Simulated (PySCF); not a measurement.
# Zn2: the SCF solver's settings, part 2 of 2

PySCF 2.14.0; each run moves one setting of the base script, with the edits that it forces. Earlier steps stand in the parts before.

### Step 6. Damping 0.5

Run 4 changes damping: none → 0.5.

Input file input.py:

```python
from pyscf import gto, scf, mp

mol = gto.M(
    atom='Zn 0 0 0; Zn 0 0 2.499',
    basis='pcseg-1',
    charge=0,
    spin=0,
    verbose=4,
)
mf = scf.RHF(mol)
mf.damp = 0.5
mf.diis_start_cycle = 8
mf.kernel()
mp.MP2(mf, frozen=10).kernel()
mf.dip_moment()
print('orbital energies (hartree):', mf.mo_energy[..., max(0, mol.nelec[1]-3):mol.nelec[0]+3].round(4))
```

Started as:

```
> python input.py
```

The program printed, cut to the lines that bear on the results:

```text
[lines on the frontier levels of each cycle are left out]
PySCF version 2.14.0

[INPUT] verbose = 4
[INPUT] num. atoms = 2
[INPUT] num. electrons = 60
[INPUT] charge = 0
[INPUT] spin (= nelec alpha-beta = 2S) = 0
[INPUT] symmetry False subgroup None
[INPUT] Mole.unit = angstrom
[INPUT] Symbol           X                Y                Z      unit          X                Y                Z       unit  Magmom
[INPUT]  1 Zn     0.000000000000   0.000000000000   0.000000000000 AA    0.000000000000   0.000000000000   0.000000000000 Bohr   0.0
[INPUT]  2 Zn     0.000000000000   0.000000000000   2.499000000000 AA    0.000000000000   0.000000000000   4.722425585288 Bohr   0.0

nuclear repulsion = 190.580027942377
number of shells = 8
number of NR pGTOs = 162
number of NR cGTOs = 62
basis = pcseg-1
ecp = {}

******** <class 'pyscf.scf.hf.RHF'> ********
method = RHF
initial guess = minao
damping factor = 0.5
level_shift factor = 0
DIIS = <class 'pyscf.scf.diis.CDIIS'>
diis_start_cycle = 8
diis_space = 8
diis_damp = 0
SCF conv_tol = 1e-09
SCF conv_tol_grad = None
SCF max_cycles = 50
direct_scf = True
direct_scf_tol = 1e-13
Set gradient conv threshold to 3.16228e-05
Initial guess from minao.
init E= -3554.385712324
cycle= 1 E= -3555.10511269698  delta_E= -0.719  |g|=  0.2  |ddm|=  1.8
cycle= 2 E= -3555.11213093647  delta_E= -0.00702  |g|= 0.0387  |ddm|= 0.118
cycle= 3 E= -3555.11280579159  delta_E= -0.000675  |g|= 0.0209  |ddm|= 0.0434
cycle= 4 E= -3555.11306404405  delta_E= -0.000258  |g|= 0.0148  |ddm|= 0.0372
cycle= 5 E= -3555.11318385313  delta_E= -0.00012  |g|= 0.0106  |ddm|= 0.0287
cycle= 6 E= -3555.11324199136  delta_E= -5.81e-05  |g|= 0.00749  |ddm|= 0.0215
cycle= 7 E= -3555.11327086795  delta_E= -2.89e-05  |g|= 0.0053  |ddm|= 0.0158
cycle= 8 E= -3555.1132951012  delta_E= -2.42e-05  |g|= 0.00224  |ddm|= 0.0232
cycle= 9 E= -3555.11329963973  delta_E= -4.54e-06  |g|= 0.000969  |ddm|= 0.0106
cycle= 10 E= -3555.11330076587  delta_E= -1.13e-06  |g|= 9.34e-05  |ddm|= 0.00803
cycle= 11 E= -3555.11330077213  delta_E= -6.25e-09  |g|= 2.37e-05  |ddm|= 0.000401
cycle= 12 E= -3555.11330077251  delta_E= -3.87e-10  |g|= 6.15e-06  |ddm|= 0.000127
Extra cycle  E= -3555.11330077252  delta_E= -4.55e-12  |g|= 3.6e-06  |ddm|= 7.82e-06
converged SCF energy = -3555.11330077252

******** <class 'pyscf.mp.mp2.RMP2'> ********
nocc = 20, nmo = 52
frozen orbitals 10
E(RMP2) = -3555.71362841467  E_corr = -0.600327642151247
E(SCS-RMP2) = -3555.64841078138  E_corr = -0.535110008867085
E_corr(same-spin) = -0.213788263516629
E_corr(oppo-spin) = -0.386539378634619
Dipole moment(X, Y, Z, Debye): -0.00000, -0.00000,  0.00000
orbital energies (hartree): [-0.7738 -0.3854 -0.2291  0.111   0.1708  0.1708]
```

It took 1.4 s on 1 thread, shared host.

Outcome: E(SCF) = -3555.113301 Eh (no change), 12 cycles, E(MP2) − E(SCF) = -0.60033 Eh, μ = 0.00 D (of the SCF density).

The script also starts DIIS later, which adds to the count of cycles.

### Step 7. DIIS space 4

Run 5 changes DIIS space: default → 4.

Input file input.py:

```python
from pyscf import gto, scf, mp

mol = gto.M(
    atom='Zn 0 0 0; Zn 0 0 2.499',
    basis='pcseg-1',
    charge=0,
    spin=0,
    verbose=4,
)
mf = scf.RHF(mol)
mf.diis_space = 4
mf.kernel()
mp.MP2(mf, frozen=10).kernel()
mf.dip_moment()
print('orbital energies (hartree):', mf.mo_energy[..., max(0, mol.nelec[1]-3):mol.nelec[0]+3].round(4))
```

Started as:

```
> python input.py
```

The program printed, cut to the lines that bear on the results:

```text
[lines on the frontier levels of each cycle are left out]
PySCF version 2.14.0

[INPUT] verbose = 4
[INPUT] num. atoms = 2
[INPUT] num. electrons = 60
[INPUT] charge = 0
[INPUT] spin (= nelec alpha-beta = 2S) = 0
[INPUT] symmetry False subgroup None
[INPUT] Mole.unit = angstrom
[INPUT] Symbol           X                Y                Z      unit          X                Y                Z       unit  Magmom
[INPUT]  1 Zn     0.000000000000   0.000000000000   0.000000000000 AA    0.000000000000   0.000000000000   0.000000000000 Bohr   0.0
[INPUT]  2 Zn     0.000000000000   0.000000000000   2.499000000000 AA    0.000000000000   0.000000000000   4.722425585288 Bohr   0.0

nuclear repulsion = 190.580027942377
number of shells = 8
number of NR pGTOs = 162
number of NR cGTOs = 62
basis = pcseg-1
ecp = {}

******** <class 'pyscf.scf.hf.RHF'> ********
method = RHF
initial guess = minao
damping factor = 0
level_shift factor = 0
DIIS = <class 'pyscf.scf.diis.CDIIS'>
diis_start_cycle = 1
diis_space = 4
diis_damp = 0
SCF conv_tol = 1e-09
SCF conv_tol_grad = None
SCF max_cycles = 50
direct_scf = True
direct_scf_tol = 1e-13
Set gradient conv threshold to 3.16228e-05
Initial guess from minao.
init E= -3554.385712324
cycle= 1 E= -3555.10511269698  delta_E= -0.719  |g|=  0.2  |ddm|=  1.8
cycle= 2 E= -3555.11014609003  delta_E= -0.00503  |g|= 0.14  |ddm|= 0.235
cycle= 3 E= -3555.11317856281  delta_E= -0.00303  |g|= 0.0144  |ddm|= 0.15
cycle= 4 E= -3555.11328002242  delta_E= -0.000101  |g|= 0.00384  |ddm|= 0.0511
cycle= 5 E= -3555.1132996104  delta_E= -1.96e-05  |g|= 0.00105  |ddm|= 0.0296
cycle= 6 E= -3555.11330073032  delta_E= -1.12e-06  |g|= 0.000214  |ddm|= 0.0073
cycle= 7 E= -3555.11330077015  delta_E= -3.98e-08  |g|= 6.31e-05  |ddm|= 0.00076
cycle= 8 E= -3555.11330077247  delta_E= -2.32e-09  |g|= 1.75e-05  |ddm|= 0.000222
cycle= 9 E= -3555.11330077251  delta_E= -3.91e-11  |g|= 3.74e-06  |ddm|= 2.36e-05
Extra cycle  E= -3555.11330077252  delta_E= -7.28e-12  |g|= 1.46e-06  |ddm|= 1.71e-05
converged SCF energy = -3555.11330077252

******** <class 'pyscf.mp.mp2.RMP2'> ********
nocc = 20, nmo = 52
frozen orbitals 10
E(RMP2) = -3555.71362788816  E_corr = -0.600327115635563
E(SCS-RMP2) = -3555.64841031817  E_corr = -0.535109545646997
E_corr(same-spin) = -0.213788068979629
E_corr(oppo-spin) = -0.386539046655934
Dipole moment(X, Y, Z, Debye): -0.00000, -0.00000,  0.00000
orbital energies (hartree): [-0.7738 -0.3855 -0.2291  0.111   0.1708  0.1708]
```

Wall time 1.4 s (1 thread, shared host).

This run: E(SCF) = -3555.113301 Eh (no change), 9 cycles, E(MP2) − E(SCF) = -0.60033 Eh, μ = 0.00 D (of the SCF density).

### Step 8. Convergence threshold 1e-11 hartree

Run 6 changes convergence threshold: default → 1e-11 hartree.

Input file input.py:

```python
from pyscf import gto, scf, mp

mol = gto.M(
    atom='Zn 0 0 0; Zn 0 0 2.499',
    basis='pcseg-1',
    charge=0,
    spin=0,
    verbose=4,
)
mf = scf.RHF(mol)
mf.conv_tol = 1e-11
mf.kernel()
mp.MP2(mf, frozen=10).kernel()
mf.dip_moment()
print('orbital energies (hartree):', mf.mo_energy[..., max(0, mol.nelec[1]-3):mol.nelec[0]+3].round(4))
```

Started as:

```
> python input.py
```

The program printed, cut to the lines that bear on the results:

```text
[lines on the frontier levels of each cycle are left out]
PySCF version 2.14.0

[INPUT] verbose = 4
[INPUT] num. atoms = 2
[INPUT] num. electrons = 60
[INPUT] charge = 0
[INPUT] spin (= nelec alpha-beta = 2S) = 0
[INPUT] symmetry False subgroup None
[INPUT] Mole.unit = angstrom
[INPUT] Symbol           X                Y                Z      unit          X                Y                Z       unit  Magmom
[INPUT]  1 Zn     0.000000000000   0.000000000000   0.000000000000 AA    0.000000000000   0.000000000000   0.000000000000 Bohr   0.0
[INPUT]  2 Zn     0.000000000000   0.000000000000   2.499000000000 AA    0.000000000000   0.000000000000   4.722425585288 Bohr   0.0

nuclear repulsion = 190.580027942377
number of shells = 8
number of NR pGTOs = 162
number of NR cGTOs = 62
basis = pcseg-1
ecp = {}

******** <class 'pyscf.scf.hf.RHF'> ********
method = RHF
initial guess = minao
damping factor = 0
level_shift factor = 0
DIIS = <class 'pyscf.scf.diis.CDIIS'>
diis_start_cycle = 1
diis_space = 8
diis_damp = 0
SCF conv_tol = 1e-11
SCF conv_tol_grad = None
SCF max_cycles = 50
direct_scf = True
direct_scf_tol = 1e-13
Set gradient conv threshold to 3.16228e-06
Initial guess from minao.
init E= -3554.385712324
cycle= 1 E= -3555.10511269698  delta_E= -0.719  |g|=  0.2  |ddm|=  1.8
cycle= 2 E= -3555.11014609003  delta_E= -0.00503  |g|= 0.14  |ddm|= 0.235
cycle= 3 E= -3555.11317856281  delta_E= -0.00303  |g|= 0.0144  |ddm|= 0.15
cycle= 4 E= -3555.11328002242  delta_E= -0.000101  |g|= 0.00384  |ddm|= 0.0511
cycle= 5 E= -3555.1132996104  delta_E= -1.96e-05  |g|= 0.00105  |ddm|= 0.0296
cycle= 6 E= -3555.11330074359  delta_E= -1.13e-06  |g|= 0.000195  |ddm|= 0.00743
cycle= 7 E= -3555.11330077201  delta_E= -2.84e-08  |g|= 3.66e-05  |ddm|= 0.000617
cycle= 8 E= -3555.11330077252  delta_E= -5.07e-10  |g|= 3.56e-06  |ddm|= 0.0001
cycle= 9 E= -3555.11330077252  delta_E= -1.82e-12  |g|= 5.53e-07  |ddm|= 1.06e-05
Extra cycle  E= -3555.11330077252  delta_E= -2.73e-12  |g|= 2.26e-07  |ddm|= 1.69e-06
converged SCF energy = -3555.11330077252

******** <class 'pyscf.mp.mp2.RMP2'> ********
nocc = 20, nmo = 52
frozen orbitals 10
E(RMP2) = -3555.71362799362  E_corr = -0.600327221100424
E(SCS-RMP2) = -3555.64841041783  E_corr = -0.535109645313288
E_corr(same-spin) = -0.213788100008332
E_corr(oppo-spin) = -0.386539121092092
Dipole moment(X, Y, Z, Debye):  0.00000, -0.00000,  0.00000
orbital energies (hartree): [-0.7738 -0.3855 -0.2291  0.111   0.1708  0.1708]
```

It took 1.4 s on 1 thread, shared host.

This run: E(SCF) = -3555.113301 Eh (no change), 9 cycles, E(MP2) − E(SCF) = -0.60033 Eh, μ = 0.00 D (of the SCF density).

### Step 9. All runs together

What follows sums up all 2 parts.

```
                                run  E(SCF) (hartree)  from base (eV)  cycles  gap (eV)                            after the SCF
                               base      -3555.113301               0       8      9.25  MP2 correlation -16.336 eV, core frozen
                        damping 0.8      -3555.113301          0.0000      14      9.25  MP2 correlation -16.336 eV, core frozen
                     DIIS space off      -3555.113301          0.0000      28      9.25  MP2 correlation -16.336 eV, core frozen
                      DIIS space 12      -3555.113301          0.0000       8      9.25  MP2 correlation -16.336 eV, core frozen
                        damping 0.5      -3555.113301          0.0000      12      9.25  MP2 correlation -16.336 eV, core frozen
                       DIIS space 4      -3555.113301          0.0000       9      9.25  MP2 correlation -16.336 eV, core frozen
convergence threshold 1e-11 hartree      -3555.113301          0.0000       9      9.25  MP2 correlation -16.336 eV, core frozen
```

Wall time on 1 thread, shared host, start-up included: base 1.4 s; damping 0.8 1.5 s; DIIS space off 1.6 s; DIIS space 12 1.4 s; damping 0.5 1.4 s; DIIS space 4 1.4 s; convergence threshold 1e-11 hartree 1.4 s.

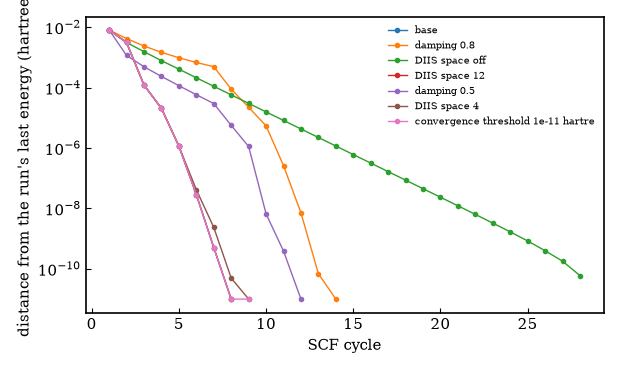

How each run approaches its own final energy.

What this shows: No change of the SCF energy comes from damping 0.8 or DIIS space off or DIIS space 12 or damping 0.5 or DIIS space 4 or convergence threshold 1e-11 hartree. The base needs 8 cycles and the run with DIIS space off needs 28. The cycles with DIIS space 12 repeat those of the base digit for digit, so the setting never acted.
